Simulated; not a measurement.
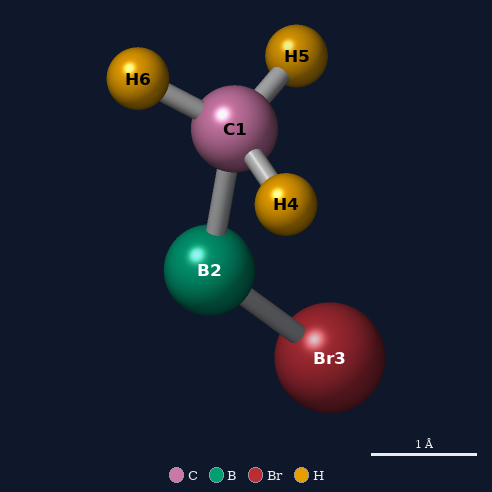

Simulated data, not a measurement (program: the program).

Numbered structure. State: neutral, doublet. Geometry: moved along internal coordinates away from the minimum.

Give the bond lengths.

```csv
bond,length (Å),order
C1–B2,1.542,single
C1–H4,1.099,single
C1–H5,1.094,single
C1–H6,1.092,single
B2–Br3,1.890,single
```

Timing: the run behind this (6 atoms in its input) took 0.95 s (wall time) on 4 threads (processor not recorded). The program was a development build.
